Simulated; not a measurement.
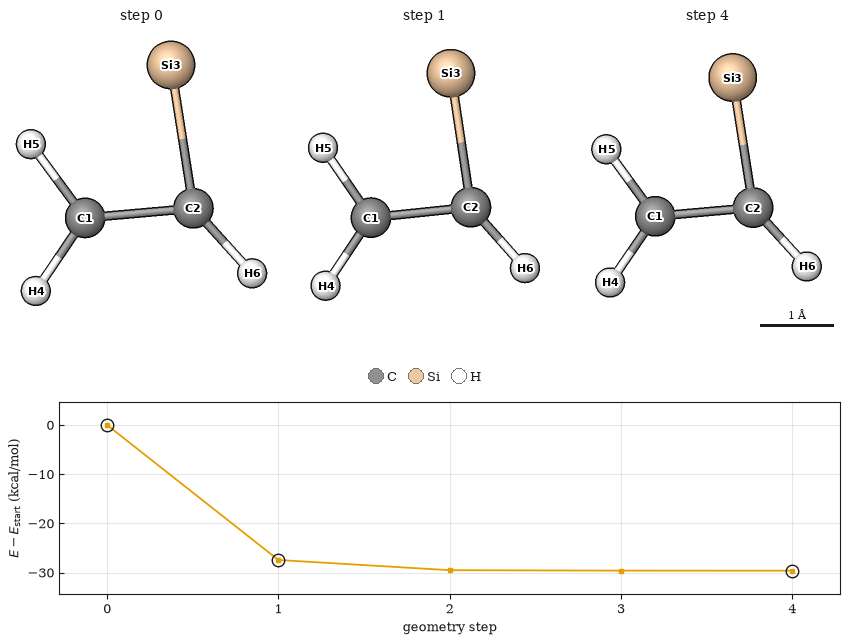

Frames of a relaxation of C2H3Si (charge +1), marked on the history of the run. The picture is a ball-and-stick view, seen face on.

It is one of the separated reactants of a reaction.

All numbers below come from RKS PBE-D4/def2-SVP. Settings: force threshold 0.03 eV/Å; at most 250 steps.

> Describe the path.

The energy falls by 29.6 kcal/mol in 4 geometry steps. Largest force component: 2.6 eV/Å at the start, 0.029 eV/Å at the end. The largest moves after the best rigid fit, 0.18 Å, are those of Si3 and H6. Largest moves by element: H 0.18 Å, Si 0.18 Å, C 0.09 Å. Among the contacts that change: Si3–H5 2.227 → 2.011 Å, C2–Si3 2.007 → 1.821 Å, C1–C2 1.501 → 1.357 Å, C1–H5 1.265 → 1.146 Å. From step 0 to 1: H6 moves most (0.16 Å), energy −27.4 kcal/mol. From step 1 to 4: Si3 moves most (0.06 Å), energy −2.17 kcal/mol.

Timing: the run behind this (6 atoms in its input) took 4 s (wall time) on 2 threads of Arm Neoverse V1. The command was `dft run in.yaml --threads 2 --pin off --events-out ev --progress --plain --max-ram 4352MiB`. The host was shared, and the program was a development build.
